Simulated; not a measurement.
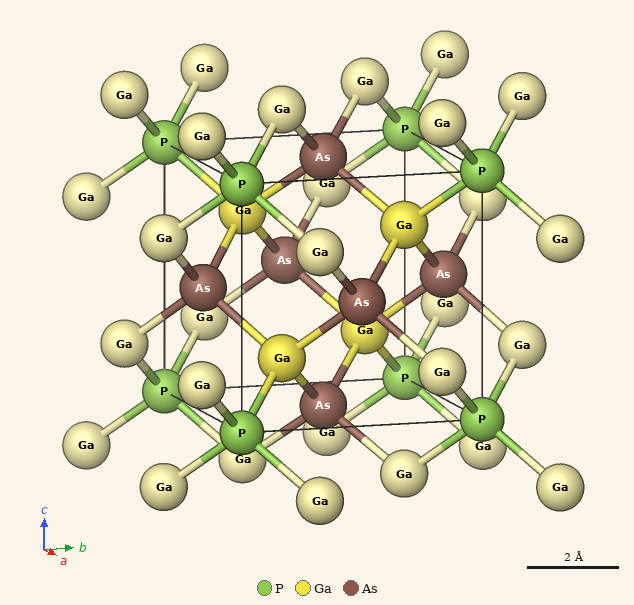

Crystal structure, ball-and-stick style, seen slightly off an axis. Thin lines show the conventional unit cell, with boundary atoms drawn in all their periodic places. Atoms outside the box are added where they are bonded to one inside, in fainter colours.

Ga4As3P, space group P-43m (No. 215), a = 5.612 Å, b = 5.612 Å, c = 5.612 Å, α = 90.00°, β = 90.00°, γ = 90.00°. The structure was taken from a structure type filled with these elements by a generator (whether the compound takes this form wasn't checked). Earlier steps of the study, as a rule a relaxation of our own, may have changed the cell and positions, so they can lie some per cent off the listed ones. It was the input of a calculation with the program.

This one geometry was computed with an electronic-structure code (DFT, plane waves, PAW) at five levels of theory: HSE06, PBE0, PBE, r2SCAN and PBE with spin-orbit coupling. It was relaxed beforehand with r2SCAN.

### Which level gives the highest pressure at this volume, and what does that say about its equilibrium volume?

Highest: PBE (2.7 GPa) and PBE with spin-orbit coupling (2.7 GPa), which points to the largest equilibrium volume. Lowest, with the smallest volume: PBE0 (0.4 GPa) and r2SCAN (0.0 GPa). Levels within 0.5 GPa of each other can't be told apart.

### How does the band gap change with the level of theory?

PBE with spin-orbit coupling: a gap of 0.69 eV, direct; PBE: a gap of 0.78 eV, direct; r2SCAN: a gap of 1.28 eV, direct; HSE06: a gap of 1.68 eV, direct; PBE0: a gap of 2.26 eV, direct.

### Collect the results in a table.

| level | cutoff (eV) | k-mesh of the run's cell | gap (eV) | pressure (GPa) |
| --- | --- | --- | --- | --- |
| HSE06 | 420 | 4×4×4 | 1.68 | 0.6 |
| PBE0 | 420 | 4×4×4 | 2.26 | 0.4 |
| PBE | 420 | 4×4×4 | 0.78 | 2.7 |
| r2SCAN | 500 | 4×4×4 | 1.28 | 0.0 |
| PBE with spin-orbit coupling | 420 | 4×4×4 | 0.69 | 2.7 |

Gaps are taken on the k-mesh, the band path or extra points of each run.

Time and hardware: 5 timed runs behind this (inputs of 8 atoms) needed 8 s to 2.8 min of wall time each (median 46 s), on 4 threads of Arm Neoverse V1. For example: r2SCAN single point, 8 s; PBE band structure, 11 s; HSE06 single point, 2.6 min; PBE0 single point, 2.8 min. Launch command: `dft run input.yaml --threads 4 --pin off --max-ram 6451MiB --backend cpu --events-out ev --progress --plain --runs-dir out`. The times give a sense of scale, and aren't a controlled comparison. The hosts were shared, and the program was a development build.
